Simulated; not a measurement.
Al₃H (quintet)

The calculation's input:

```
crystal:
  periodic: [false, false, false]
  atoms:
    - {symbol: Al, position_ang: [2.031022, 0.278703, 0.401674]}
    - {symbol: Al, position_ang: [-0.672478, 1.338152, 1.456441]}
    - {symbol: Al, position_ang: [-0.293518, -0.349321, -0.401441]}
    - {symbol: H, position_ang: [-1.065027, -1.267534, -1.456664]}
basis:
  gaussian: {orbitals: def2-TZVP, initial_orbitals: start.molden}
magnetization: {spin_polarized: true, initial_magnetization: 4}
hamiltonian: {xc: pbe0, dispersion: d4}
output: {orbitals: {seedname: orbitals}}
```

Command:

```sh
dft run in.yaml --threads 4 --pin off --events-out ev --progress --plain --max-ram 3916MiB
```

Geometry: PBE-D4/def2-TZVP.

Method: UKS PBE0-D4/def2-TZVP.

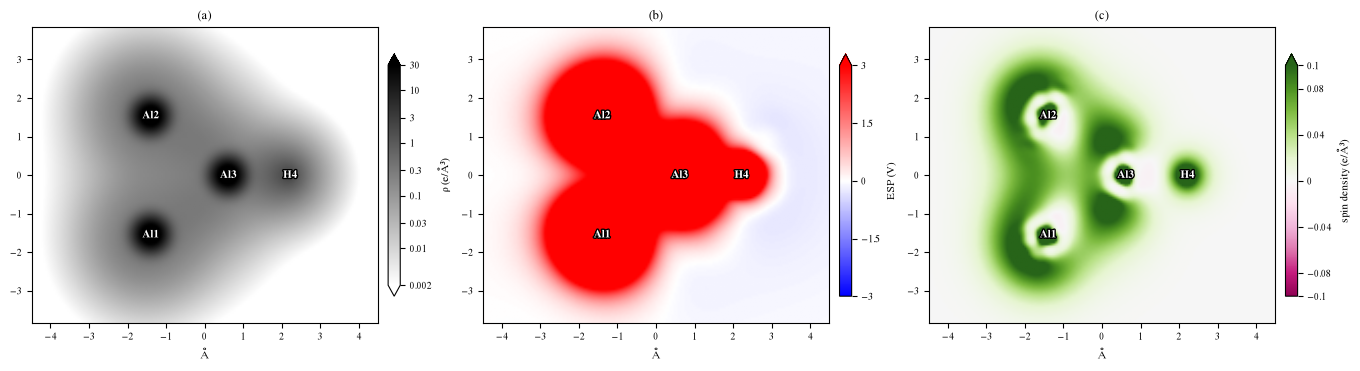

Figure 1. (a) total electron density; (b) molecular electrostatic potential; (c) spin density on the molecular plane.

Question: What does the map show?

Answer:
- Atoms in the plane: Al and H.
- Al–Al (2.54 Å): the density is about 0.31 e/Å³ at the midpoint.
- Al–H (1.60 Å): ρ at the midpoint is about 0.53 e/Å³.
- The unpaired spin (4 electrons) lies mostly on Al1 (about 1.4), Al2 (about 1.4), Al3 (about 1.1) and H4 (about 0.1), in electrons by Hirshfeld's partition.
- In this plane, outside the dense part of the molecule, the potential is most negative (−0.3 V) near H4.

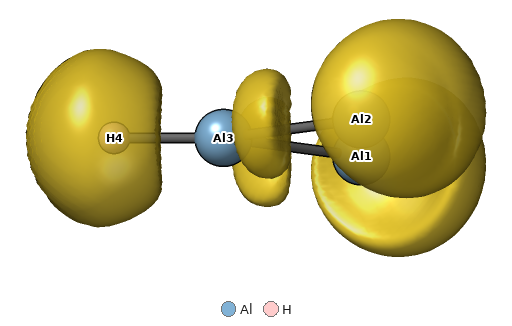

Figure 2. Isosurface of the electron localisation function at 0.85 (yellow), seen from one side. Only the valence region is drawn (cores and ρ < 0.01 e/Å³ removed).

Question: Identify the bonds, lone pairs and shells in this picture.

Answer: At this value the surface marks out one region around a hydrogen nucleus and four lobes on Al, pointing away from the bonds (non-bonding electrons). Profiles from the grid: Al–Al (2.54 Å): the ELF peaks at about 0.85 between the atoms (a covalent bond). Al–H (1.60 Å): the ELF climbs to about 1 towards the hydrogen.

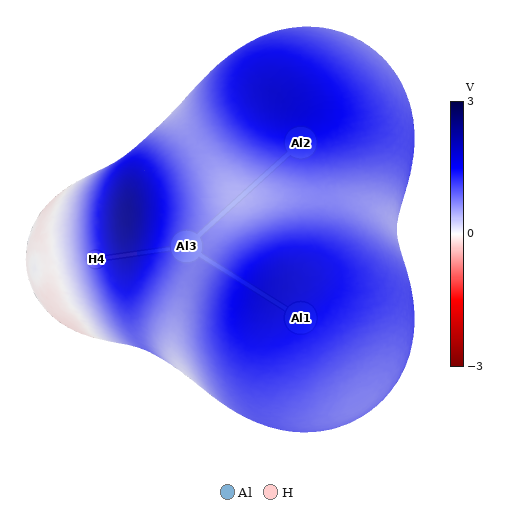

Figure 3. The electrostatic potential painted on the density surface at 0.004 e/bohr³, seen at a tilt; the colour scale runs from red (negative) to blue (positive).

Question: Which sites attract a positive test charge, and which a negative one?

Answer: A positive charge is drawn to the negative regions and a negative charge to the positive ones. The most negative region (about −0.1 V) lies over H4, the most positive (about +2.3 V) over Al3.

The PBE0-D4/def2-TZVP single point behind this (4 atoms in its input) took 1.3 s on 4 threads of Intel Xeon 6975P-C. The host was shared, so the time is rough. The program was a development build.
